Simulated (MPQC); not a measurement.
# C2H6O2 (ethylene glycol): PBE/6-31G(d) (spherical functions)

Aim: the electronic atomisation energy of C2H6O2 (ethylene glycol) at PBE/6-31G* (spherical functions), from 4 runs. 

The calculation is run with MPQC 2.3.1.

17 further runs of the same task are left out: 5 that didn't finish, 12 set aside as unsound or not needed.

**1. The structure to begin with**

C2H6O2: 10 atoms, total charge 0, spin state singlet. SMILES: `OCCO`. Geometry: relaxed at PBE0-D4/def2-TZVP. This is a higher conformer, about 11 kJ/mol above the lowest found by a separate search.

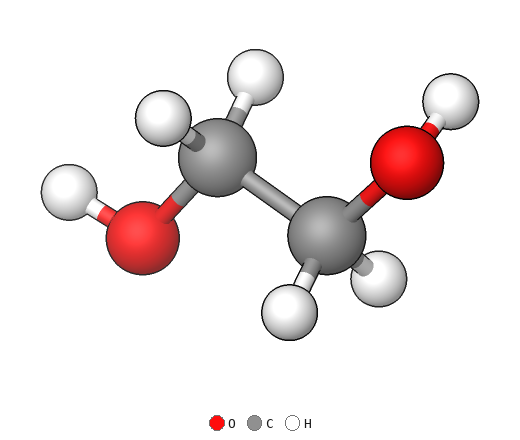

The structure, seen from a chosen angle (oxygen red, carbon grey, hydrogen white).

**2. A single-point energy at PBE/6-31G(d) (spherical functions)**

File mol.in:

```
molecule<Molecule>: (
   symmetry = c1
   unit = bohr
   { atoms geometry } = {
      O  [ -3.27300565 0.10355699 -0.44049516 ]
      C  [ -0.71960771 0.86322689 -0.53176893 ]
      C  [ 0.80370052 -1.03670375 0.97037436 ]
      O  [ 3.39659374 -0.42443249 0.99853128 ]
      H  [ -4.28722166 1.35739028 -1.26725034 ]
      H  [ -0.44030619 2.74917357 0.28572659 ]
      H  [ -0.01851932 0.91198183 -2.49103698 ]
      H  [ 0.46109317 -2.93965796 0.21958618 ]
      H  [ 0.17215405 -1.02215286 2.93455570 ]
      H  [ 4.06234425 -0.65913647 -0.67312045 ]
   }
)
basis<GaussianBasisSet>: (
   name = "6-31G*"
   molecule = $:molecule
   basisdir = "."
   puream = yes
)
mpqc: (
   checkpoint = no
   savestate = no
   restart = no
   do_energy = yes
   do_gradient = no
   optimize = no
   mole<CLKS>: (
      molecule = $:molecule
      basis = $:basis
      total_charge = 0
      memory = 1000000000
      print_evals = yes
      print_npa = yes
      maxiter = 120
      value_accuracy = 1e-08
      functional<StdDenFunctional>: ( name = "PBE" )
      integrator<RadialAngularIntegrator>: ( grid = xfine )
      guess_wavefunction<CLHF>: (
         molecule = $:molecule
         total_charge = 0
         memory = 1000000000
         value_accuracy = 1e-3
         basis<GaussianBasisSet>: (
            name = "MINI (Huzinaga)"
            molecule = $:molecule
         )
      )
   )
)
```

The basis set 6-31G* is read from a file made from the Basis Set Exchange's data (not shown).

On the command line:

```console
$ mpqc mol.in > mol.out
```

Standard output:

```text
MPQC: Massively Parallel Quantum Chemistry
[...]
      CLSCF::init: total charge = 0
[...]
      nbasis = 26
[...]
      iter     1 energy = -226.5581021612 delta = 3.65196e-01
[...]
  Integrated electron density error = -0.001224477063
  iter     1 energy = -229.4579038214 delta = 1.10625e-01
  Integrated electron density error = -0.000079144506
  iter     2 energy = -229.8162452919 delta = 3.33358e-02
[...]
  Integrated electron density error = 0.000000542798
  iter    12 energy = -229.9556372075 delta = 8.85557e-07
  Integrated electron density error = 0.000000542794
  iter    13 energy = -229.9556372075 delta = 2.30861e-07
  Integrated electron density error = 0.000000542794
  iter    14 energy = -229.9556372075 delta = 1.19966e-07
  Integrated electron density error = 0.000000542794
  iter    15 energy = -229.9556372075 delta = 1.61613e-08
[...]
  LUMO is    18   A =   0.040162
  total scf energy = -229.9556372075
Value of the MolecularEnergy: -229.9556372075
[...]
        symmetry = c1
[...]
```

Run time: 40 s. Hardware: 1 thread of Arm Neoverse V2, shared host; peak memory 0.5 GiB.

**3. The C atom**

File mol.in:

```
molecule<Molecule>: (
   symmetry = c1
   unit = angstrom
   { atoms geometry } = {
      C  [ 0.000000 0.000000 0.000000 ]
   }
)
basis<GaussianBasisSet>: (
   name = "6-31G*"
   molecule = $:molecule
   basisdir = "."
   puream = yes
)
mpqc: (
   checkpoint = no
   savestate = no
   restart = no
   do_energy = yes
   do_gradient = no
   optimize = no
   mole<UKS>: (
      molecule = $:molecule
      basis = $:basis
      total_charge = 0
      multiplicity = 3
      memory = 1000000000
      print_evals = yes
      print_npa = yes
      maxiter = 120
      value_accuracy = 1e-08
      functional<StdDenFunctional>: ( name = "PBE" )
      integrator<RadialAngularIntegrator>: ( grid = xfine )
      guess_wavefunction<UHF>: (
         molecule = $:molecule
         total_charge = 0
         multiplicity = 3
         memory = 1000000000
         value_accuracy = 1e-3
         basis<GaussianBasisSet>: (
            name = "3-21G"
            molecule = $:molecule
         )
      )
   )
)
```

The basis set 6-31G* is read from a file made from the Basis Set Exchange's data (not shown).

Run the same way, it converges to -37.78132 Eh (log not shown).

**4. The H atom, same level**

File input.in:

```
molecule<Molecule>: (
   symmetry = c1
   unit = angstrom
   { atoms geometry } = {
      H  [ 0.000000     0.000000     0.000000 ]
   }
)
basis<GaussianBasisSet>: (
   name = "6-31G*"
   molecule = $:molecule
   basisdir = "."
   puream = yes
)
mpqc: (
   checkpoint = no
   savestate = no
   restart = no
   do_energy = yes
   do_gradient = no
   optimize = no
   mole<UKS>: (
      molecule = $:molecule
      basis = $:basis
      total_charge = 0
      multiplicity = 2
      memory = 1000000000
      print_evals = yes
      print_npa = yes
      maxiter = 120
      value_accuracy = 1e-08
      functional<StdDenFunctional>: ( name = "PBE" )
      integrator<RadialAngularIntegrator>: ( grid = xfine )
      guess_wavefunction<UHF>: (
         molecule = $:molecule
         total_charge = 0
         multiplicity = 2
         memory = 1000000000
         value_accuracy = 1e-3
         basis<GaussianBasisSet>: (
            name = "STO-2G"
            molecule = $:molecule
         )
      )
   )
)
```

The basis set 6-31G* is read from a file made from the Basis Set Exchange's data (not shown).

Run the same way, it converges to -0.49743 Eh (log not shown).

**5. The O atom, same level**

File run.in:

```
% O
molecule<Molecule>: (
    symmetry = c1
    unit = angstrom
    { atoms geometry } = {
        O  [ 0.000000       0.000000       0.000000 ]
    }
)
basis<GaussianBasisSet>: (
    name = "6-31G*"
    molecule = $:molecule
    basisdir = "."
    puream = yes
)
mpqc: (
    checkpoint = no
    savestate = no
    restart = no
    do_energy = yes
    do_gradient = no
    optimize = no
    mole<UKS>: (
        molecule = $:molecule
        basis = $:basis
        total_charge = 0
        multiplicity = 3
        memory = 1000000000
        print_evals = yes
        print_npa = yes
        maxiter = 120
        value_accuracy = 1e-08
        functional<StdDenFunctional>: ( name = "PBE" )
        integrator<RadialAngularIntegrator>: ( grid = xfine )
        guess_wavefunction<UHF>: (
            molecule = $:molecule
            total_charge = 0
            multiplicity = 3
            memory = 1000000000
            value_accuracy = 1e-3
            basis<GaussianBasisSet>: (
                name = "STO-3G"
                molecule = $:molecule
            )
        )
    )
)
```

The basis set 6-31G* is read from a file made from the Basis Set Exchange's data (not shown).

Run the same way, it converges to -74.97241 Eh (log not shown).

**6. Outcome**

Level: PBE/6-31G* (spherical functions).

```
                     quantity          value
       molecule: total energy  -229.95564 Eh
        molecule: HOMO energy       -5.75 eV
        molecule: LUMO energy        1.09 eV
      molecule: HOMO–LUMO gap        6.84 eV
         C atom: total energy   -37.78132 Eh
                 C atom: ⟨S²⟩          2.001
         H atom: total energy    -0.49743 Eh
                 H atom: ⟨S²⟩          0.750
         O atom: total energy   -74.97241 Eh
                 O atom: ⟨S²⟩          2.002
electronic atomisation energy      39.826 eV
```

Taking the molecule apart into free atoms costs 39.83 eV (918 kcal/mol), before zero-point energy and without spin-orbit coupling.
